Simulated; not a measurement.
## Single-point calculation, with input and output: CrCuSe2 (part 1 of 3)

System: CrCuSe2 (R-3m, 8 atoms in the cell).
Method: DFT PBEsol+U+J, scalar-relativistic, plane waves, PAW, U = 4 eV, J = 0.9 eV on Cr atom 2 d; U = 4 eV, J = 0.9 eV on Cr atom 6 d, spin-polarised.

The structure was built on a prototype by a generator; it need not be a known phase. It belongs to a series of runs on one base structure; here: ferrimagnetic site moments held at first, then free. Figures and captions count atoms from 1; the log counts them from 0 in places.

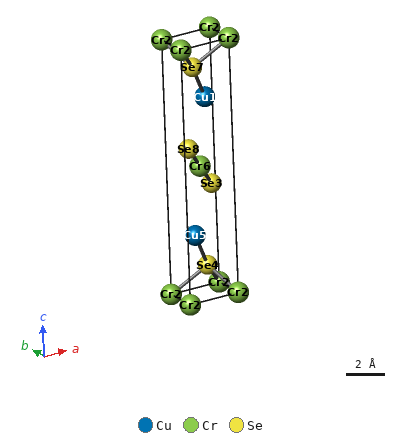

The input geometry (ball-and-stick view of the reduced cell, seen slightly off an axis; atoms are numbered from 1 in the order of the input). An atom can appear more than once, as a periodic image. Near neighbours in the periodic cell (some may lie outside the picture): Cu has 6 Se at 2.97 Å; Cr has 6 Se at 2.55 Å; Se has 3 Cr at 2.55 Å and 3 Cu at 2.97 Å.

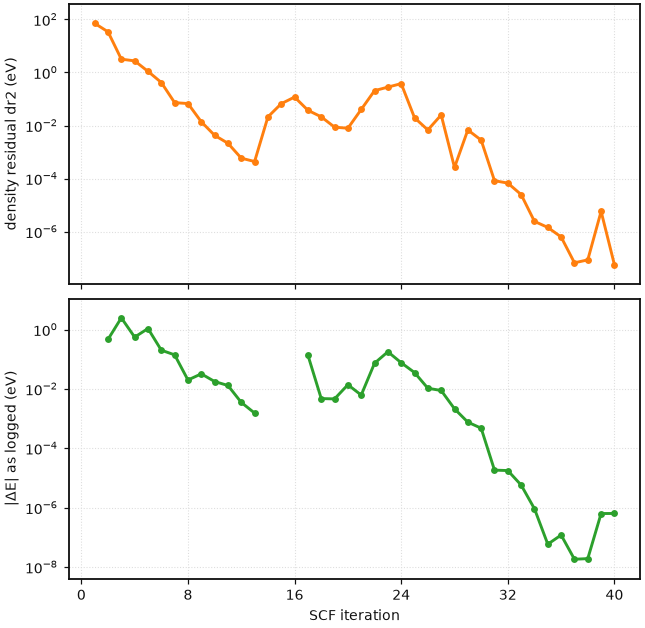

Convergence of the self-consistent field: density residual dr2 and size of the energy change against the SCF iteration. The residual falls unevenly and jumps up by a factor of two or more 7 times on the way down.

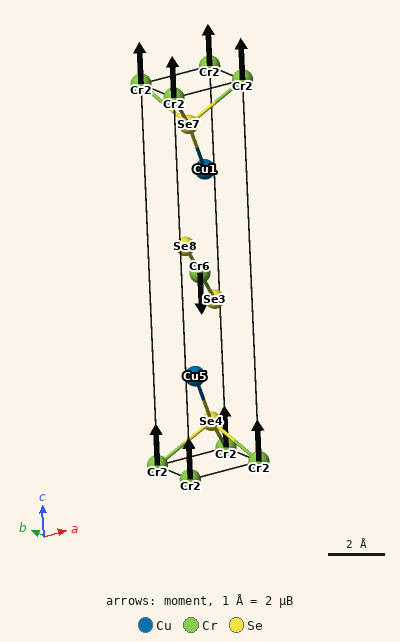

Magnetic moments of the sites as black arrows (ball-and-stick view of the reduced cell, seen slightly off an axis; atoms are numbered from 1 in the order of the input); small moments hardly show. The run is collinear, so the axis drawn is arbitrary. Site moments: Cr2 (3.05 μB); Cr6 (−3.05 μB); Se4, Se7 (−0.13 μB); Se3, Se8 (0.13 μB). They are counted near the atoms and needn't add up to the moment of the cell.

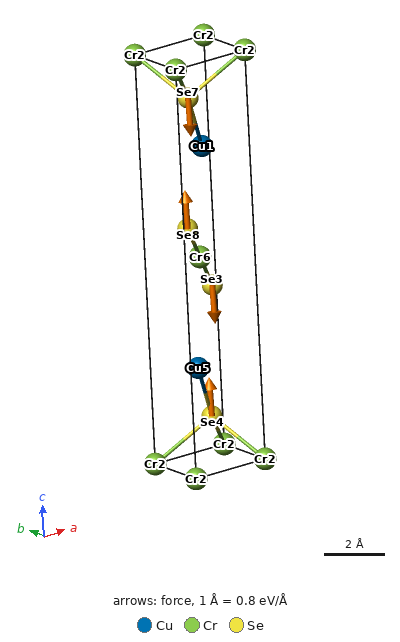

Forces on the atoms as orange arrows (ball-and-stick view of the reduced cell, seen slightly off an axis; atoms are numbered from 1 in the order of the input). The largest act on all 4 Se atoms (1.06 eV/Å). The geometry is not a stationary point of this energy.

The input that produced these results follows, with the program's output.

### Input
```yaml
crystal:
  lattice:
    - [1.87244041, -1.08105398, 13.5953464]
    - [-1.87244041, -1.08105398, 13.5953464]
    - [0.0, -4.3242159, 13.5953464]
  atoms:
    - { symbol: Cu, position: [0.5, 0.5, 0.75] }
    - { symbol: Cr, position: [0.0, 0.0, 0.0], spin: 3.03 }
    - { symbol: Se, position: [0.2667, 0.2667, 0.86665] }
    - { symbol: Se, position: [0.7333, 0.7333, 0.63335] }
    - { symbol: Cu, position: [0.5, 0.5, 0.25] }
    - { symbol: Cr, position: [0.0, 0.0, 0.5], spin: -1.21 }
    - { symbol: Se, position: [0.2667, 0.2667, 0.36665] }
    - { symbol: Se, position: [0.7333, 0.7333, 0.13335] }
basis:
  ecutwfc: 420
  ecutrho_ratio: 4
kpoints:
  mp_grid: { grid: [6, 6, 6] }
hamiltonian:
  xc: pbesol
  hubbard:
    sites:
      - { site: 1, l: d, u: 4.0, j: 0.9 }
      - { site: 5, l: d, u: 4.0, j: 0.9 }
scf:
  occupations: { method: gaussian, width: 0.05 }
  lower_state_search: "off"
  max_iter: 150
output:
  forces: true
  stress: true
  eigenvalues: true
  populations: true
  hubbard: { sites: [{ site: 1, l: d }, { site: 5, l: d }] }
magnetization:
  spin_polarized: true
  spin_locking: { lock_spins: true, n_iters: 12 }
```

Launched with:
```bash
dft run input.yaml --threads 4 --pin off --max-ram 6144MiB --backend cpu --events-out ev --progress --plain --runs-dir out
```

### Log
```
Warning: output.stress: scf.convergence.dr2_threshold = 1e-7 eV (the SCF's general default) is looser than the 8e-10 eV advised for a printed stress (1e-10 eV for each atom of the cell: 8). What an SCF threshold leaves in a stress goes as its square root, and in the free energy as the threshold itself, and one threshold admits the most on a small cell: of the crystals measured, under no hybrid functional and no lock of the moments, on runs that ended without the residual-converged pass, on stresses that held no estimate of that error, the worst erred by over 100 MPa in a component at 1e-7 eV an atom and by under 5 at 1e-10. Set scf.convergence.dr2_threshold to 8e-10 eV or tighter. The threshold is an SCF's pass mark: one that does not reach it within its budget of iterations ends unconverged, or closes short of it on a stop that the run arms, and scf.convergence.dr2_threshold's page says what that costs each kind of run
basis.fft_grid_basis auto: the FFT boxes are laid along the combinations [[1, 0, -1], [0, 1, -1], [1, 1, -1]] of the cell's own vectors, 3.745, 3.745 and 13.766 Å long. The dense box has 27×27×96 points. Along the cell's own vectors, as sized, it would have 96×96×96, 12.64 times as many. Of the 12 symmetry operations that the crystal satisfies within crystal.symmetry.tolerance (time reversal apart; of a slab, those that keep its plane) the dense box along the cell's own vectors carries 12, and the one as laid loses 8 of those. basis.fft_grid_basis: typed keeps the cell's own vectors: state it where this run's energies or levels are differenced outside the engine with another run's, or held beside a run that keeps those vectors.
Cu: projections on atomic orbitals take those of the free atom [Ne] 3s2 3p6 3d10 4s1, of charge +0.00 (hamiltonian.pseudopotentials.projection_atoms); the dataset's partial waves leave at most 2.0e-6 of an orbital's norm unspanned inside its sphere
Cr: projections on atomic orbitals take those of the free atom [Ne] 3s2 3p6 3d5 4s1, of charge +0.00 (hamiltonian.pseudopotentials.projection_atoms); the dataset's partial waves leave at most 7.0e-7 of an orbital's norm unspanned inside its sphere
Se: projections on atomic orbitals take those of the free atom [Ar] 3d10 4s2 4p4, of charge +0.00 (hamiltonian.pseudopotentials.projection_atoms); the dataset's partial waves leave at most 2.3e-6 of an orbital's norm unspanned inside its sphere
Engine: dft, aarch64-unknown-linux-gnu
Pseudopotentials: kind: paw
Pseudopotential: Cu, paw, valence charge 19, recommended cutoff 420 eV (normal), Cu.paw
Pseudopotential: Cr, paw, valence charge 14, recommended cutoff 420 eV (normal), Cr.paw
Pseudopotential: Se, paw, valence charge 16, recommended cutoff 420 eV (normal), Se.paw
Functional definition: PBEsol
  exchange = pbesol_x
  correlation = pbesol_c
Crystal: 8 atoms, lattice volume = 165.119 Å³
Basis set: ecut = 420 eV, 3249 PW (Γ), FFT grids on a1−a3, a2−a3, a1+a2−a3, exchange–correlation on 54×54×192 points (8 copies of the dense FFT grid, shifted against one another)
Bands: 81, of which v1, the nominal top of the filled ones, is band 65 counted from 1 (64 counted from 0)
Symmetry: 12 space group operations
Space group: R-3m (ITA 166), of the structure as read, at distance tolerance 5.5e-5 Å
Magnetic group: BNS 166.97 (UNI 1327), of the structure as read, at distance tolerance 5.5e-5 Å
k-points: 32 of 216
Non-local potential: Cu, projectors of the file, l = 0: 3, l = 1: 2, l = 2: 3, l = 3: 1
Non-local potential: Cr, projectors of the file, l = 0: 3, l = 1: 2, l = 2: 3, l = 3: 1
Non-local potential: Se, projectors of the file, l = 0: 2, l = 1: 2, l = 2: 3, l = 3: 1
PAW form: soft (Blöchl's): semilocal exchange-correlation on the pseudo side does not see the compensation charge
PAW frozen core: Cu, regenerated for the run's functional, and the local potential with it (the file was generated under x = pbe(κ = 0.804, μ = 0.2195149727645171), c = pbe(β = 0.06672455060314922))
PAW frozen core: Cr, regenerated for the run's functional, and the local potential with it (the file was generated under x = pbe(κ = 0.804, μ = 0.2195149727645171), c = pbe(β = 0.06672455060314922))
PAW frozen core: Se, regenerated for the run's functional, and the local potential with it (the file was generated under x = pbe(κ = 0.804, μ = 0.2195149727645171), c = pbe(β = 0.06672455060314922))
PAW one-centre angular grid: Cu, 590 points (default); XC on 64 Gauss nodes
PAW one-centre angular grid: Cr, 590 points (default); XC on 64 Gauss nodes
PAW one-centre angular grid: Se, 590 points (default); XC on 64 Gauss nodes
Initial density: superposition of atomic densities (chi_scale 0.1, normalization cell, long waves kept (reshape's long-wave potential 0.09 eV rms))
Starting moments: Σ|m| = 4.24 μB on 2 of 8 sites
Initial wavefunctions: pseudopotential atomic-orbital guess
Functional: x = pbesol(κ = 0.804, μ = 0.12345679012345678), c = pbesol(β = 0.046)
```

Timing: the run behind this (8 atoms in its input) took 46 s of wall time on 4 threads of Arm Neoverse V2, with a peak memory of 1.2 GiB. The host was shared, and the program was a development build.
